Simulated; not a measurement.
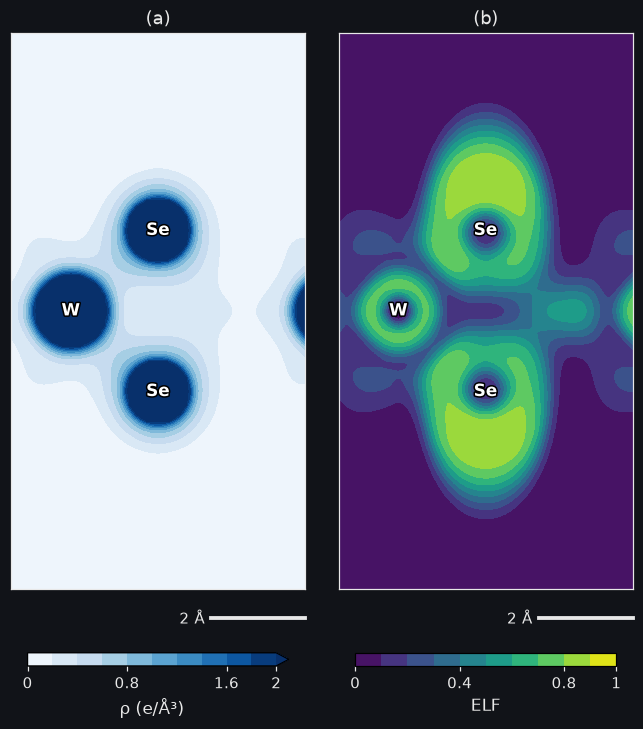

Figure 1: WSe2. (a) valence pseudo-density; (b) electron localisation function on the (110) plane of the calculation cell, a cut from vacuum to vacuum.

Method: DFT r2SCAN, spin-orbit coupling, plane waves, PAW.

Core electrons are frozen (PAW), and the valence fields are smoothed inside the atomic spheres.

Input

```
crystal:
  lattice:
    - [3.2175, 0.0, 0.0]
    - [-1.60875, 2.7864367367, 0.0]
    - [0.0, 0.0, 30.500000004]
  atoms:
    - { symbol: Se, position: [0.6666666667, 0.3333333333, 0.2936881474] }
    - { symbol: W, position: [0.3333333333, 0.6666666667, 0.35] }
    - { symbol: Se, position: [0.6666666667, 0.3333333333, 0.4063118525] }
  periodic: [true, true, false]
scf:
  occupations: { method: gaussian, width: 0.01 }
  n_extra_bands: 8
output:
  eigenvalues: true
  eigenstates:
    kpoints:
      - [0.0, 0.0, 0.0]
      - [0.016667, 0.016667, 0.0]
      - [0.033333, 0.033333, 0.0]
      - [0.05, 0.05, 0.0]
      - [0.066667, 0.066667, 0.0]
      - [0.1, 0.1, 0.0]
      - [0.133333, 0.133333, 0.0]
      - [0.166667, 0.166667, 0.0]
      - [0.2, 0.2, 0.0]
      - [0.233333, 0.233333, 0.0]
      - [0.25, 0.25, 0.0]
      - [0.266667, 0.266667, 0.0]
      - [0.283333, 0.283333, 0.0]
      - [0.3, 0.3, 0.0]
      - [0.316667, 0.316667, 0.0]
      - [0.333333, 0.333333, 0.0]
      - [0.35, 0.35, 0.0]
      - [0.366667, 0.366667, 0.0]
      - [0.383333, 0.383333, 0.0]
      - [0.4, 0.4, 0.0]
      - [0.025, 0.0, 0.0]
      - [0.05, 0.0, 0.0]
      - [0.075, 0.0, 0.0]
      - [0.1, 0.0, 0.0]
      - [0.5, 0.0, 0.0]
    top_band: c8
    e_range: [-2.5, 3]
  write_density: true
  write_potential: true
  elf: true
  volumetric_format: npy
kpoints:
  mp_grid: { grid: [12, 12, 1] }
hamiltonian:
  xc: r2scan
  pseudopotentials: { kind: paw_fr }
magnetization:
  noncollinear: true
  spin_orbit: true
```

Command:

```sh
dft run input.yaml --threads 8 --pin off --max-ram 32768MiB --backend cpu --events-out ev --progress --plain --runs-dir out
```

Interpret the plot.

Answer.
- Atoms in the plane: Se and W.
- W–Se (2.53 Å): ρ is about 0.56 e/Å³ halfway; the ELF is about 0.55 at the midpoint.
- The density dies away to nearly zero in the vacuum.
- The features right at W lie inside the PAW spheres, where the map follows smoothed inner orbitals and isn't to be read closely.

The r2SCAN single point with spin-orbit coupling behind this (3 atoms in its input) took 30 s of wall time on 8 threads of Intel Xeon 6975P-C (Granite Rapids), with a peak memory of 3.4 GiB. The host was shared with other jobs. The program was a development build.
